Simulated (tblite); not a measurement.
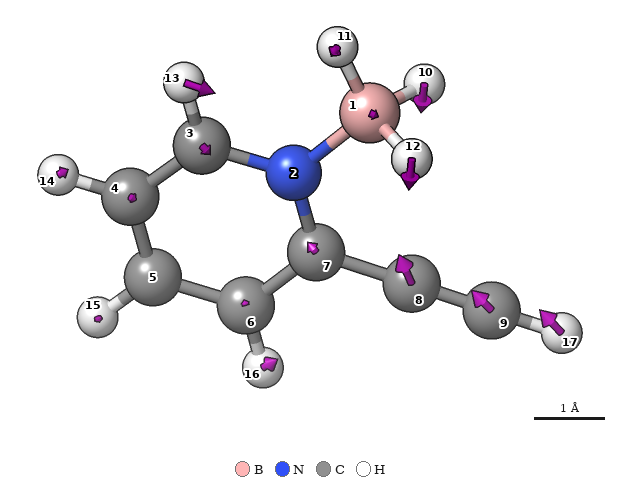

A relaxation of C₇H₈BN. The starting structure is drawn; purple arrows show the displacements, magnified 5 times. The two geometries are superimposed by the best rigid fit.

A ball-and-stick model, seen at a tilt.

All numbers below come from GFN2-xTB geometry optimisation, gas phase (tblite 0.8.0). 

Question: What did the optimiser do to the structure, and how much energy did it gain?

Answer: The atom that moves furthest after the best rigid fit is C8 (0.11 Å). By element the largest moves are C 0.11 Å, H 0.11 Å, B 0.03 Å, N 0.01 Å. Among the contacts that change: N2–C3 1.371 → 1.329 Å, N2–C7 1.382 → 1.344 Å, C7–C8 1.446 → 1.414 Å, B1–N2 1.538 → 1.557 Å. Among the angles between lasting bonds that change: H10–B1–H11 108.0° → 112.8°, N2–B1–H10 110.5° → 106.3°, N2–C3–H13 119.6° → 115.4°. After 40 geometry steps the energy has fallen by 0.218 eV.

A run of the GFN2-xTB geometry optimisation behind this (17 atoms in its input) needed 0.39 s on one thread of Arm Neoverse N1, with a peak memory of 0.18 GiB. The host was shared, so the time is rough.
